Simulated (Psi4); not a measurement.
# wB97X/def2-SVP (core potential) run of SiHI3 (triiodosilane)

Aim: the vertical ionisation energy of SiHI3 (triiodosilane) at wB97X/def2-SVP (core potential), from 2 runs. 

Program for the calculation: Psi4 1.11.

**1. Starting point**

SiHI3: 5 atoms, total charge 0, spin state singlet. As SMILES, `I[SiH](I)I`. The shape is that of a PBE0-D4/def2-TZVP optimisation.

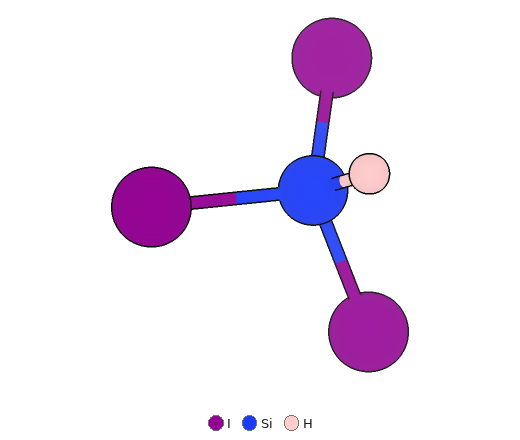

The structure, seen from a chosen angle (iodine purple, silicon blue, hydrogen pink).

**2. A single-point energy at wB97X/def2-SVP (core potential)**

hi3si.inp reads:

```
memory 2.2 GB

molecule mol {
  I     -1.426940    -0.066360     1.904060
  Si     0.055860     0.151940    -0.003930
  I      1.948980    -1.350390     0.209480
  I     -1.142650    -0.272080    -2.070450
  H      0.564740     1.536890    -0.039160
  symmetry c1
  no_reorient
  no_com
}

set globals {
  puream               true
  e_convergence        1e-09
  d_convergence        1e-08
  scf_type             pk
  dft_radial_points    99
  dft_spherical_points 590
}

e_tot, wfn = energy('wb97x/def2-SVP', return_wfn=True)
oeprop(wfn, 'WIBERG_LOWDIN_INDICES', 'MULLIKEN_CHARGES', 'MAYER_INDICES', title='WB97X')
```

Run with:

```sh
$ psi4 -n 1 hi3si.inp hi3si.out
```

hi3si.out:

```text
[...]
    !!!  WARNING: ECP capability is in beta. Please check occupations closely.  !!!
[...]
  Running in c1 symmetry.
[...]
  Nuclear repulsion =  495.073381240465721
[...]
  Multiplicity = 1
[...]
  Nalpha       = 45
  Nbeta        = 45
[...]
    Number of basis functions: 101
[...]
   @RKS iter   1: -1183.07873669654009   -9.08089e+00   6.45166e-03 ADIIS/DIIS
[...]
   @RKS iter  11: -1183.35130834241909   -2.38742e-11   8.18262e-09 DIIS
[...]
    Orbital Energies [Eh]
    ---------------------
    Doubly Occupied:
       1A    -66.216325     2A     -6.958642     3A     -6.958638
       4A     -6.958628     5A     -5.480801     6A     -4.992590
       7A     -4.992586     8A     -4.992577     9A     -4.980187
      10A     -4.980183    11A     -4.980173    12A     -4.980101
      13A     -4.980097    14A     -4.980087    15A     -3.841135
      16A     -3.841134    17A     -3.837944    18A     -2.048307
      19A     -2.048302    20A     -2.048292    21A     -2.044441
      22A     -2.044435    23A     -2.044425    24A     -2.044359
      25A     -2.044353    26A     -2.044340    27A     -2.033833
      28A     -2.033830    29A     -2.033824    30A     -2.033822
      31A     -2.033813    32A     -2.033810    33A     -0.873068
      34A     -0.831421    35A     -0.831412    36A     -0.643592
[...]
  @RKS Final Energy: -1183.35130834241909
   => Energetics <=
    Nuclear Repulsion Energy =            495.0733812404657215
    One-Electron Energy =               -2943.0595750873321776
    Two-Electron Energy =                1327.4767929944061962
    DFT Exchange-Correlation Energy =     -62.8419074899586079
    Empirical Dispersion Energy =           0.0000000000000000
    VV10 Nonlocal Energy =                  0.0000000000000000
    Total Energy =                      -1183.3513083424190881
[...]
 Multipole Moments:
 ------------------------------------------------------------------------------------
     Multipole            Electronic (a.u.)      Nuclear  (a.u.)        Total (a.u.)
 ------------------------------------------------------------------------------------
 L = 1.  Multiply by 2.5417464519 to convert [e a0] to [Debye]
 Dipole X            :         26.8416665          -26.7745279            0.0671386
 Dipole Y            :         73.0437355          -72.8616033            0.1821322
 Dipole Z            :         -1.8625065            1.8577331           -0.0047735
 Magnitude           :                                                    0.1941713
[...]
  Mulliken Charges: (a.u.)
   Center  Symbol    Alpha    Beta     Spin     Total
       1     I    12.55381 12.55381  0.00000 -0.10763
       2    SI     6.84038  6.84038  0.00000  0.31924
       3     I    12.55379 12.55379  0.00000 -0.10758
       4     I    12.55380 12.55380  0.00000 -0.10761
       5     H     0.49821  0.49821  0.00000  0.00358
   Total alpha = 45.00000, Total beta = 45.00000, Total charge = -0.00000
  Mayer Bond Indices:
[...]
```

Wall time 21 s (1 thread of AMD EPYC 7R43 (Zen 3), shared host); peak memory 1.1 GiB.

**3. The doublet cation at the same level**

calc.dat reads:

```
memory 2200 MB

molecule {
  1 2
  I     -1.426940    -0.066360     1.904060
  Si     0.055860     0.151940    -0.003930
  I      1.948980    -1.350390     0.209480
  I     -1.142650    -0.272080    -2.070450
  H      0.564740     1.536890    -0.039160
  symmetry c1
  no_reorient
  no_com
}

set {
  reference            uks
  puream               true
  e_convergence        1e-09
  d_convergence        1e-08
  scf_type             pk
  dft_radial_points    99
  dft_spherical_points 590
  maxiter              100
}

result, w = energy('wb97x/def2-SVP', return_wfn=True)
oeprop(w, 'MAYER_INDICES', 'DIPOLE', 'MULLIKEN_CHARGES', title='WB97X')
```

Run with:

```sh
$ psi4 -n 1 calc.dat calc.out
```

calc.out, cut to the lines that bear on the results:

```text
[...]
    !!!  WARNING: ECP capability is in beta. Please check occupations closely.  !!!
[...]
  Running in c1 symmetry.
[...]
  Nuclear repulsion =  495.073381240465721
[...]
  Multiplicity = 2
[...]
  Nalpha       = 45
  Nbeta        = 44
[...]
    Number of basis functions: 101
[...]
   @UKS iter   1: -1182.81448504543960   -8.81664e+00   5.29925e-03 DIIS/ADIIS
[...]
   @UKS iter  34: -1182.99072081738086   -1.59616e-10   9.11305e-09 DIIS
[...]
   @S^2 Observed:                7.610319085E-01
[...]
  @UKS Final Energy: -1182.99072081738086
   => Energetics <=
    Nuclear Repulsion Energy =            495.0733812404657215
    One-Electron Energy =               -2925.7823195353662413
    Two-Electron Energy =                1310.4177351351463585
    DFT Exchange-Correlation Energy =     -62.6995176576265507
    Empirical Dispersion Energy =           0.0000000000000000
    VV10 Nonlocal Energy =                  0.0000000000000000
    Total Energy =                      -1182.9907208173808613
[...]
 Multipole Moments:
 ------------------------------------------------------------------------------------
     Multipole            Electronic (a.u.)      Nuclear  (a.u.)        Total (a.u.)
 ------------------------------------------------------------------------------------
 L = 1.  Multiply by 2.5417464519 to convert [e a0] to [Debye]
 Dipole X            :         26.5039664          -26.7745279           -0.2705615
 Dipole Y            :         72.1255211          -72.8616033           -0.7360822
 Dipole Z            :         -1.8358350            1.8577331            0.0218981
 Magnitude           :                                                    0.7845382
[...]
  Mulliken Charges: (a.u.)
   Center  Symbol    Alpha    Beta     Spin     Total
       1     I    12.56653 12.20387  0.36266  0.22960
       2    SI     6.84035  6.92507 -0.08472  0.23458
       3     I    12.56630 12.20451  0.36178  0.22919
       4     I    12.56609 12.20522  0.36087  0.22870
       5     H     0.46074  0.46133 -0.00059  0.07793
   Total alpha = 45.00000, Total beta = 44.00000, Total charge =  1.00000
  Mayer Bond Indices:
  Total Bond Index:
[...]
```

Run time: 58 s. Hardware: 1 thread of AMD EPYC 7R43 (Zen 3), shared host; peak memory 1.1 GiB.

**4. Outcome**

At wB97X/def2-SVP (core potential):

```
                                          quantity           value
                       singlet SiHI3: total energy  -1183.35131 Eh
                      singlet SiHI3: dipole moment          0.49 D
                        singlet SiHI3: HOMO energy        -9.75 eV
                        singlet SiHI3: LUMO energy         0.03 eV
                      singlet SiHI3: HOMO–LUMO gap         9.78 eV
                      doublet cation: total energy  -1182.99072 Eh
doublet cation: HOMO energy (highest over α and β)       -14.32 eV
 doublet cation: LUMO energy (lowest over α and β)        -9.88 eV
                              doublet cation: ⟨S²⟩           0.761
vertical ionisation energy (to the doublet cation)        9.812 eV
```

**Reading.** Removing an electron at fixed nuclei costs 9.81 eV (226 kcal/mol). The negative HOMO energy of the first species, 9.75 eV, lies 0.06 eV below that difference. Mulliken charges (singlet SiHI3) run from -0.11 on I1 to +0.32 on Si2. Mulliken charges (doublet cation) run from +0.08 on H5 to +0.23 on Si2.
